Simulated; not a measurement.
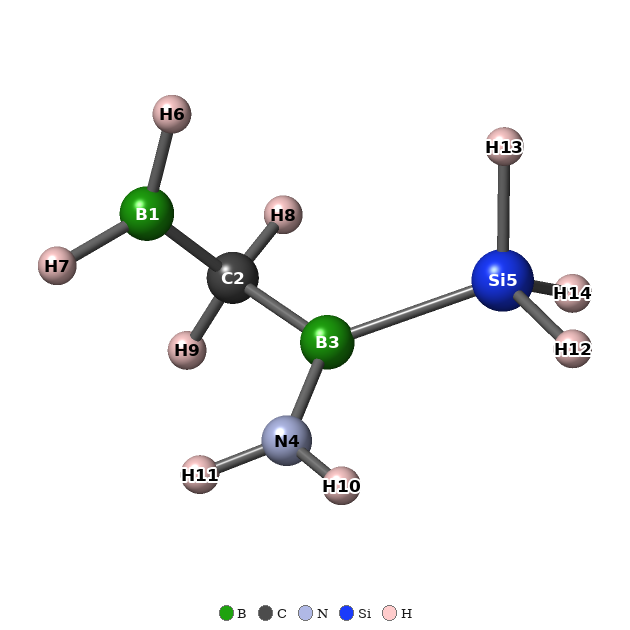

Harmonic vibrations computed with RKS PBE0-D4/def2-TZVP at a stationary point of the same level.

> Minimum or transition state?

A minimum: no imaginary frequency, and the lowest mode lies at 48 cm⁻¹.

> List the wavenumbers.

36 modes: 48, 87, 128, 168, 272, 306, 348, 537, 571, 592, 633, 663, 688, 834, 892, 912, 937, 942, 952, 1029, 1063, 1084, 1146, 1249, 1360, 1449, 1643, 2188, 2201, 2204, 2561, 2636, 3061, 3131, 3588, 3691 cm⁻¹.

Timing: the PBE0-D4/def2-TZVP vibrational analysis behind this (14 atoms in its input) took 2.3 min on 4 threads of Intel Xeon Platinum 8581C. The host was shared with other jobs. The program was a development build.
